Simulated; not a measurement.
## Run report: C$_{2}$H$_{5}$Zn, geometry relaxation

C$_{2}$H$_{5}$Zn, multiplicity 2, computed with r2SCAN/def2-SVP, UKS.

Figures and captions count atoms from 1; the log counts them from 0 in places.

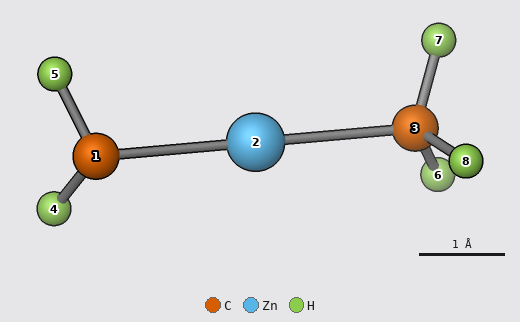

The input geometry (ball-and-stick view, seen at a tilt; atoms are numbered from 1 in the order of the input). Sticks mark near contacts.

Input file
```yaml
crystal:
  periodic: [false, false, false]
  atoms:
    - symbol: C
      position_ang: [-0.934300, 1.300600, -1.087000]
    - symbol: Zn
      position_ang: [0.010100, -0.005000, -0.002000]
    - symbol: C
      position_ang: [0.954000, -1.310800, 1.083200]
    - symbol: H
      position_ang: [-1.806900, 0.853700, -1.571000]
    - symbol: H
      position_ang: [-0.287700, 1.703200, -1.871400]
    - symbol: H
      position_ang: [0.467300, -2.288700, 1.035600]
    - symbol: H
      position_ang: [1.985500, -1.434900, 0.742600]
    - symbol: H
      position_ang: [0.983900, -1.004000, 2.132200]
basis:
  gaussian:
    orbitals: def2-SVP
magnetization:
  spin_polarized: true
  initial_magnetization: 1
hamiltonian:
  xc: {name: r2SCAN}
relax: {}
```

Machine: 1 thread of Arm Neoverse V2, 24 GiB of memory available, shared host.

Command:
```bash
dft run in.yaml --threads 1 --pin off --max-ram 3480MiB --events-out events.jsonl --progress --plain --runs-dir runs
```

The program's output
```
The last accepted step is kept in runs//last_step.txt (removed where the run ends without a failure and the disk answers)
Functional definition: r2SCAN
  name "r2SCAN"
  parameter k0 = 0.174
  parameter k1 = 0.065
  parameter a1 = 4.9479
  exchange = r2scan_x(k0 = k0, k1 = k1, a1 = a1)
  correlation = r2scan_c
964 factors; their error is unknown
mean field evaluation 1: about -50544.0012 eV, gradient 6.7e1 eV
mean field evaluation 2: about -50513.8312 eV, gradient 1.0e2 eV
mean field evaluation 4: about -50562.1875 eV, gradient 1.1e1 eV
mean field evaluation 8: about -50562.8516 eV, gradient 6.7e-2 eV
mean field evaluation 16: about -50562.8117 eV, gradient 4.7e-5 eV
mean field -50562.81170205 eV, -1858.1490573456 hartree, gradient 4.7e-5 eV, S^2 0.755565; 0 other end points of the search recorded, 0 dependent functions left out
the calculation of the forces begins
reference -50562.81171694 eV, -1858.1490578929 hartree; 24, 23 occupied and 60, 61 virtual orbitals, 964 factors
relax step   1: F+E_penalty+E_count = -50562.81170205 eV  Δ(F+E_penalty+E_count) = +0.000e0 eV  max|allowed force component| = 1.500e0 eV/Å  Δτ_max = 0.0000 Å  (31 SCF iters, accepted)
these checks for a lower state are left out or cut short: starts, cluster_reference, orbital_swaps, neighbouring_geometries, increment
964 factors; their error is unknown
mean field -50563.00149051 eV, -1858.1560319430 hartree, gradient 1.1e-5 eV, S^2 0.756684; 0 other end points of the search recorded, 0 dependent functions left out
the calculation of the forces begins
reference -50563.00150559 eV, -1858.1560324971 hartree; 24, 23 occupied and 60, 61 virtual orbitals, 964 factors
relax step   2: F+E_penalty+E_count = -50563.00149051 eV  Δ(F+E_penalty+E_count) = -1.898e-1 eV  max|allowed force component| = 1.698e0 eV/Å  Δτ_max = 0.1930 Å  (39 SCF iters, accepted)
these checks for a lower state are left out or cut short: starts, cluster_reference, orbital_swaps, neighbouring_geometries, increment
964 factors; their error is unknown
mean field evaluation 32: about -50562.9574 eV, gradient 2.6e-5 eV
mean field -50562.95741568 eV, -1858.1544122229 hartree, gradient 2.6e-5 eV, S^2 0.756232; 0 other end points of the search recorded, 0 dependent functions left out
the calculation of the forces begins
reference -50562.95743077 eV, -1858.1544127772 hartree; 24, 23 occupied and 60, 61 virtual orbitals, 964 factors
relax step   3: F+E_penalty+E_count = -50562.95741568 eV  Δ(F+E_penalty+E_count) = +4.407e-2 eV  max|allowed force component| = 9.596e-1 eV/Å  Δτ_max = 0.2000 Å  (40 SCF iters, rejected (line search))
these checks for a lower state are left out or cut short: starts, cluster_reference, orbital_swaps, neighbouring_geometries, increment
964 factors; their error is unknown
mean field -50563.12421152 eV, -1858.1605418569 hartree, gradient 1.6e-5 eV, S^2 0.756259; 0 other end points of the search recorded, 0 dependent functions left out
the calculation of the forces begins
reference -50563.12422660 eV, -1858.1605424109 hartree; 24, 23 occupied and 60, 61 virtual orbitals, 964 factors
relax step   4: F+E_penalty+E_count = -50563.12421152 eV  Δ(F+E_penalty+E_count) = -1.227e-1 eV  max|allowed force component| = 1.559e-1 eV/Å  Δτ_max = 0.0704 Å  (35 SCF iters, accepted)
these checks for a lower state are left out or cut short: starts, cluster_reference, orbital_swaps, neighbouring_geometries, increment
964 factors; their error is unknown
mean field -50563.14272533 eV, -1858.1612222269 hartree, gradient 1.1e-5 eV, S^2 0.756121; 0 other end points of the search recorded, 0 dependent functions left out
the calculation of the forces begins
reference -50563.14274043 eV, -1858.1612227818 hartree; 24, 23 occupied and 60, 61 virtual orbitals, 964 factors
relax step   5: F+E_penalty+E_count = -50563.14272533 eV  Δ(F+E_penalty+E_count) = -1.851e-2 eV  max|allowed force component| = 5.553e-2 eV/Å  Δτ_max = 0.1000 Å  (34 SCF iters, accepted)
these checks for a lower state are left out or cut short: starts, cluster_reference, orbital_swaps, neighbouring_geometries, increment
964 factors; their error is unknown
mean field -50563.14384306 eV, -1858.1612633027 hartree, gradient 1.2e-5 eV, S^2 0.756092; 0 other end points of the search recorded, 0 dependent functions left out
the calculation of the forces begins
reference -50563.14385816 eV, -1858.1612638577 hartree; 24, 23 occupied and 60, 61 virtual orbitals, 964 factors
relax step   6: F+E_penalty+E_count = -50563.14384306 eV  Δ(F+E_penalty+E_count) = -1.118e-3 eV  max|allowed force component| = 7.956e-3 eV/Å  Δτ_max = 0.0310 Å  (34 SCF iters, accepted)
964 factors; their error is unknown
mean field evaluation 64: about -50563.1837 eV, gradient 1.2e-1 eV
```

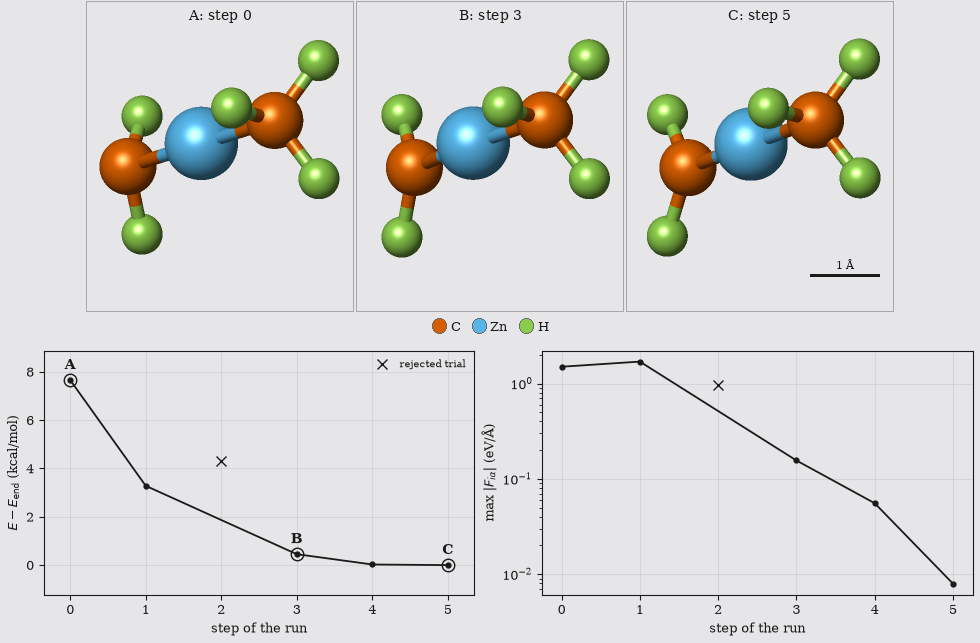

Frames of the relaxation (ball-and-stick view, seen at an oblique angle) above the curves, on which the letters mark them (the first geometry is step 0 here and step 1 in the log).

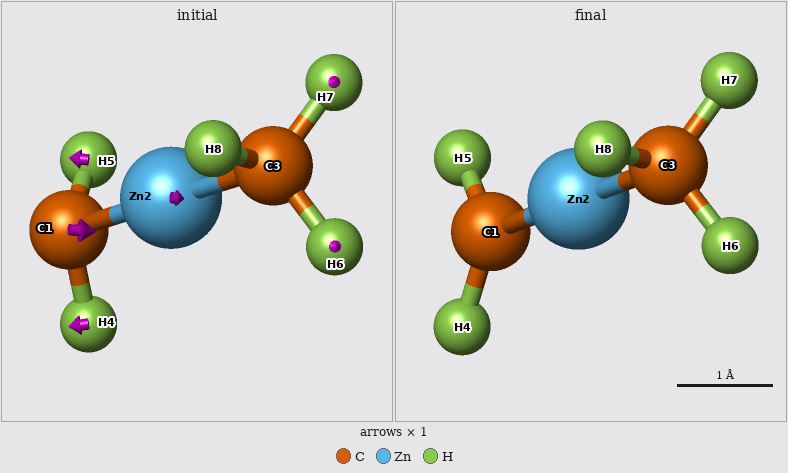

Before (left) and after (right) the relaxation, at one scale (ball-and-stick view, seen at an oblique angle). The pink arrows give the displacements, at true length. Over 5 geometry steps the energy falls by 7.66 kcal/mol. Largest force component: 1.5 eV/Å at the start, 0.008 eV/Å at the end. The line search rejected the trial step at point 2 (counted from 0) and went back. C1 moves most after the best rigid fit: 0.31 Å. Largest moves by element: C 0.31 Å, H 0.22 Å, Zn 0.15 Å. Among the contacts that change: C1–Zn2 1.943 → 1.905 Å, Zn2–C3 1.943 → 1.930 Å, C1–H4 1.093 → 1.100 Å. Among the angles that change: Zn2–C1–H4 111.1° → 124.3°, H4–C1–H5 107.8° → 111.4°. (Atoms are counted from 1 in the order of the input.)

```
mean field -50563.14384306 eV, -1858.1612633027 hartree, gradient 1.3e-5 eV, S^2 0.756092; 1 other end points of the search recorded, 0 dependent functions left out
the calculation of the forces begins
reference -50563.14385816 eV, -1858.1612638577 hartree; 24, 23 occupied and 60, 61 virtual orbitals, 964 factors
Total energy: -50563.14385816 eV, -1858.1612638577 hartree
Atom 0 at    -0.846446     1.075960    -1.277291 Å, force    -0.002267     0.003712    -0.002020 eV/Å
Atom 1 at     0.052819    -0.114026    -0.091908 Å, force     0.004351    -0.007956     0.000458 eV/Å
Atom 2 at     0.965631    -1.325154     1.101534 Å, force    -0.001634     0.005125     0.007293 eV/Å
Atom 3 at    -1.921117     1.026453    -1.507876 Å, force     0.002266     0.000776     0.001041 eV/Å
Atom 4 at    -0.356049     1.897961    -1.819841 Å, force    -0.001609    -0.001036     0.001544 eV/Å
Atom 5 at     0.495602    -2.323498     1.104173 Å, force     0.004095     0.000544    -0.003138 eV/Å
Atom 6 at     2.021050    -1.463090     0.810514 Å, force    -0.003318    -0.003546    -0.001600 eV/Å
Atom 7 at     0.960410    -0.960506     2.142895 Å, force    -0.001883     0.002381    -0.003577 eV/Å
Dipole moment:     0.000212    -0.000100     0.000668 e Å
```

Trajectory as extended XYZ (Å, eV, eV/Å), 6 frames, from step=1 to step=6
```
8
Properties=species:S:1:pos:R:3:forces:R:3 step=1 energy=-50562.81170
C    -0.9343    1.3006   -1.0870    0.8292  -1.4998  -0.0535
Zn    0.0101   -0.0050   -0.0020   -0.1506   0.4098   0.3998
C     0.9540   -1.3108    1.0832   -0.2364   0.2879  -0.3819
H    -1.8069    0.8537   -1.5710   -0.6612   0.3401  -0.0309
H    -0.2877    1.7032   -1.8714    0.0261   0.7243  -0.1662
H     0.4673   -2.2887    1.0356   -0.1162  -0.3033   0.0045
H     1.9855   -1.4349    0.7426    0.3092  -0.0642  -0.0778
H     0.9839   -1.0040    2.1322    0.0000   0.1051   0.3060
8
Properties=species:S:1:pos:R:3:forces:R:3 step=2 energy=-50563.00149
C    -0.8726    1.1556   -1.1853   -0.5504   0.3826  -1.6980
Zn    0.0435   -0.0624    0.0054   -0.1639   0.1972  -0.2711
C     0.9787   -1.3441    1.1140   -0.1379   0.2326  -0.0384
H    -1.9386    0.9916   -1.6008    1.3246   0.1825   0.7838
H    -0.3472    1.8813   -1.9155   -0.5566  -0.8690   1.1555
H     0.4957   -2.3324    1.0893   -0.0300  -0.0697  -0.0002
H     2.0236   -1.4728    0.7942    0.0726  -0.0124  -0.0199
H     0.9888   -1.0028    2.1609    0.0417  -0.0438   0.0882
8
Properties=species:S:1:pos:R:3:forces:R:3 step=3 energy=-50562.95742 accepted=F
C    -0.8475    1.0683   -1.3036    0.1854  -0.0948   0.7210
Zn   -0.0315    0.0989    0.0969    0.5928  -0.9596   0.2545
C     0.9467   -1.2896    1.1082   -0.3007   0.6377   0.2898
H    -1.9106    0.8803   -1.5090    0.1116   0.4696  -0.5167
H    -0.2388    1.8106   -1.8380   -0.5890   0.0816  -0.3806
H     0.4258   -2.2541    1.0048    0.0446  -0.0989  -0.1236
H     1.9679   -1.3849    0.7080    0.0284  -0.1100  -0.1326
H     1.0599   -1.1153    2.1950   -0.0731   0.0744  -0.1118
8
Properties=species:S:1:pos:R:3:forces:R:3 step=4 energy=-50563.12421
C    -0.8613    1.1151   -1.2418    0.0539  -0.1219  -0.0914
Zn    0.0276   -0.0339    0.0085   -0.0030  -0.0317  -0.1041
C     0.9645   -1.3177    1.1180   -0.0799   0.1559   0.0287
H    -1.9105    0.9745   -1.5600    0.1475   0.1034   0.0771
H    -0.3341    1.8558   -1.8705   -0.1358  -0.0564   0.1345
H     0.4733   -2.3040    1.0598    0.0245  -0.0111   0.0145
H     2.0021   -1.4437    0.7639    0.0004  -0.0241   0.0192
H     1.0103   -1.0320    2.1843   -0.0077  -0.0141  -0.0786
8
Properties=species:S:1:pos:R:3:forces:R:3 step=5 energy=-50563.14272
C    -0.8489    1.0832   -1.2702   -0.0049  -0.0213  -0.0051
Zn    0.0476   -0.0961   -0.0672   -0.0076  -0.0055  -0.0555
C     0.9659   -1.3243    1.1055   -0.0092   0.0249   0.0110
H    -1.9193    1.0187   -1.5208    0.0269   0.0051   0.0240
H    -0.3543    1.8897   -1.8326   -0.0029  -0.0032   0.0227
H     0.4932   -2.3215    1.0943   -0.0015   0.0087   0.0084
H     2.0178   -1.4617    0.8011   -0.0068   0.0076   0.0091
H     0.9698   -0.9740    2.1521    0.0060  -0.0161  -0.0145
8
Properties=species:S:1:pos:R:3:forces:R:3 step=6 energy=-50563.14384
C    -0.8464    1.0760   -1.2773   -0.0023   0.0037  -0.0020
Zn    0.0528   -0.1140   -0.0919    0.0044  -0.0080   0.0005
C     0.9656   -1.3252    1.1015   -0.0016   0.0051   0.0073
H    -1.9211    1.0265   -1.5079    0.0023   0.0008   0.0010
H    -0.3560    1.8980   -1.8198   -0.0016  -0.0010   0.0015
H     0.4956   -2.3235    1.1042    0.0041   0.0005  -0.0031
H     2.0210   -1.4631    0.8105   -0.0033  -0.0035  -0.0016
H     0.9604   -0.9605    2.1429   -0.0019   0.0024  -0.0036
```

Results in brief

```csv
quantity,value
outcome,converged
total energy,−1858.161264 hartree
basis functions,84
largest force,0.009 eV/Å
⟨S²⟩,0.756
SCF solution under orbital rotations,stable
dipole moment,0.00 D
wall time,50 s
peak memory,0.19 GiB
```
